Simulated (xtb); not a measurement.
**CH7BO2Si (SMILES BOCO[SiH3]) at GFN1-xTB**

Aim: the vertical ionisation energy of CH7BO2Si at GFN1-xTB, from 2 runs. 

The calculation is run with xtb 6.7.1.

18 further runs of the same task are left out: 18 set aside as unsound or not needed.

## 1. Starting point

The species is CH7BO2Si (12 atoms), meant as a singlet with charge 0. As SMILES, `BOCO[SiH3]`. The shape is that of a PBE0-D4/def2-TZVP optimisation. This is one conformer, not always the lowest.

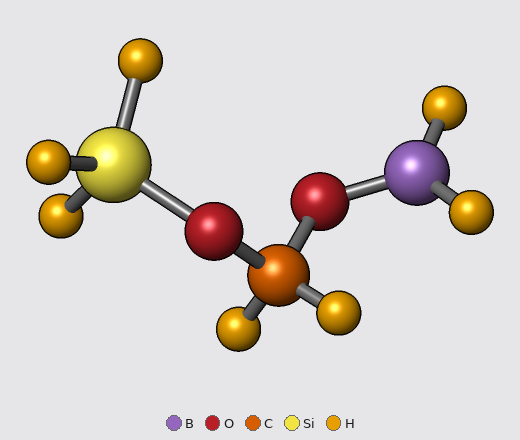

The structure, seen from a chosen angle (boron purple, oxygen red, carbon orange, silicon yellow, hydrogen amber).

## 2. Energy and gradient at GFN1-xTB

Contents of coord:

```
$coord angs
    -0.9938000     1.1058000     1.7146000  B
    -0.9003000     0.4941000     0.5201000  O
     0.0628000     0.8802000    -0.4381000  C
     1.0570000    -0.0739000    -0.5361000  O
     0.7698000    -1.6561000    -0.9368000  Si
    -0.2746000     2.0339000     1.9693000  H
    -1.8165000     0.6879000     2.4738000  H
    -0.4701000     0.9920000    -1.3896000  H
     0.5255000     1.8266000    -0.1433000  H
    -0.2248000    -1.7138000    -2.0424000  H
     0.2653000    -2.4368000     0.2191000  H
     2.0767000    -2.1953000    -1.3765000  H
$end
```

On the command line:

```sh
$ xtb coord --grad --json --gfn 1 > out.txt
```

Standard output (excerpt; [...] marks lines left out):

```text
* xtb version 6.7.1
[...]
          :  # basis functions                  40          :
[...]
          :  # electrons                        30          :
[...]
          :  Hamiltonian                  GFN1-xTB          :
[...]
          :  net charge                          0          :
          :  unpaired electrons                  0          :
[...]
   *** convergence criteria satisfied after 10 iterations ***
[...]
         ::                     SUMMARY                     ::
         :::::::::::::::::::::::::::::::::::::::::::::::::::::
         :: total energy             -18.637777435443 Eh    ::
         :: gradient norm              0.042955812897 Eh/a0 ::
         :: HOMO-LUMO gap              5.877768430500 eV    ::
         ::.................................................::
         :: SCC energy               -18.764680237730 Eh    ::
         :: -> electrostatic           0.067707349588 Eh    ::
         :: repulsion energy           0.130467518696 Eh    ::
         :: dispersion energy         -0.003564716409 Eh    ::
         :: halogen bond corr.         0.000000000000 Eh    ::
         :: add. restraining           0.000000000000 Eh    ::
         :: total charge               0.000000000000 e     ::
         :::::::::::::::::::::::::::::::::::::::::::::::::::::
[...]
        15        2.0000           -0.4469284             -12.1615 (HOMO)
        16                         -0.2309244              -6.2838 (LUMO)
[...]
     #   Z sym  total        # sym  WBO       # sym  WBO       # sym  WBO
 ---------------------------------------------------------------------------
     1   5 B    3.177 --     2 O    1.237     7 H    0.959     6 H    0.944
     2   8 O    2.261 --     1 B    1.237     3 C    0.919
     3   6 C    3.847 --     8 H    0.968     9 H    0.965     4 O    0.932
                             2 O    0.919
     4   8 O    2.323 --     5 Si   1.304     3 C    0.932
     5  14 Si   4.205 --     4 O    1.304    11 H    0.941    12 H    0.940
                            10 H    0.939
     6   1 H    0.992 --     1 B    0.944
     7   1 H    1.005 --     1 B    0.959
     8   1 H    1.019 --     3 C    0.968
     9   1 H    1.027 --     3 C    0.965
    10   1 H    0.989 --     5 Si   0.939
    11   1 H    0.992 --     5 Si   0.941
[...]
          | TOTAL ENERGY              -18.637777435443 Eh   |
          | GRADIENT NORM               0.042955812897 Eh/α |
          | HOMO-LUMO GAP               5.877768430500 eV   |
           -------------------------------------------------
[...]
```

Standard error:

```text
normal termination of xtb
```

Run time: 0.078 s. Hardware: 1 thread of AMD EPYC, shared host.

## 3. The doublet cation, same level

Contents of struc.xyz:

```xyz
12

B     -0.99380     1.10580     1.71460
O     -0.90030     0.49410     0.52010
C      0.06280     0.88020    -0.43810
O      1.05700    -0.07390    -0.53610
Si     0.76980    -1.65610    -0.93680
H     -0.27460     2.03390     1.96930
H     -1.81650     0.68790     2.47380
H     -0.47010     0.99200    -1.38960
H      0.52550     1.82660    -0.14330
H     -0.22480    -1.71380    -2.04240
H      0.26530    -2.43680     0.21910
H      2.07670    -2.19530    -1.37650
```

On the command line:

```sh
$ xtb struc.xyz --grad --gfn 1 -c 1 --uhf 1 -P 1 > out.txt
```

Standard output (excerpt; [...] marks lines left out):

```text
* xtb version 6.7.1
[...]
          :  # basis functions                  40          :
[...]
          :  # electrons                        29          :
[...]
          :  Hamiltonian                  GFN1-xTB          :
[...]
          :  net charge                          1          :
          :  unpaired electrons                  1          :
[...]
   *** convergence criteria satisfied after 22 iterations ***
[...]
         ::                     SUMMARY                     ::
         :::::::::::::::::::::::::::::::::::::::::::::::::::::
         :: total energy             -18.095500071153 Eh    ::
         :: gradient norm              0.060237314039 Eh/a0 ::
         :: HOMO-LUMO gap              5.724417356394 eV    ::
         ::.................................................::
         :: SCC energy               -18.222402873440 Eh    ::
         :: -> electrostatic           0.145474373965 Eh    ::
         :: repulsion energy           0.130467518696 Eh    ::
         :: dispersion energy         -0.003564716409 Eh    ::
         :: halogen bond corr.         0.000000000000 Eh    ::
         :: add. restraining           0.000000000000 Eh    ::
         :: total charge               1.000000000000 e     ::
         :::::::::::::::::::::::::::::::::::::::::::::::::::::
[...]
        15        1.3537           -0.6370553             -17.3352 (HOMO)
        16                         -0.4266869             -11.6107 (LUMO)
[...]
          | TOTAL ENERGY              -18.095500071153 Eh   |
          | GRADIENT NORM               0.060237314039 Eh/α |
          | HOMO-LUMO GAP               5.724417356394 eV   |
           -------------------------------------------------
[...]
```

Standard error:

```text
normal termination of xtb
```

Run time: 0.1 s. Hardware: 1 thread of AMD EPYC, shared host.

## 4. Summary of results

At GFN1-xTB:

| quantity | value |
| --- | --- |
| singlet CH7BO2Si: total energy | -18.63778 Eh |
| singlet CH7BO2Si: dipole moment | 1.88 D |
| singlet CH7BO2Si: HOMO energy | -12.16 eV |
| singlet CH7BO2Si: LUMO energy | -6.28 eV |
| singlet CH7BO2Si: HOMO–LUMO gap | 5.88 eV |
| singlet CH7BO2Si: dispersion energy | -9.36 kJ/mol |
| singlet CH7BO2Si: largest force on an atom | 1.597 eV/Å |
| doublet cation: total energy | -18.09550 Eh |
| doublet cation: HOMO energy (partly filled) | -17.34 eV |
| doublet cation: LUMO energy | -11.61 eV |
| doublet cation: dispersion energy | -9.36 kJ/mol |
| doublet cation: largest force on an atom | 2.145 eV/Å |
| vertical ionisation energy (to the doublet cation) | 14.756 eV |

What this shows: Removing an electron at fixed nuclei costs 14.76 eV (1424 kJ/mol). The largest force (singlet CH7BO2Si) is 1.60 eV/Å: the shape isn't a stationary point for this species at this level. No empirical shift is applied, and without it xTB methods put this difference several eV too high. Mulliken charges (doublet cation) run from -0.41 on O2 to +0.54 on Si5.
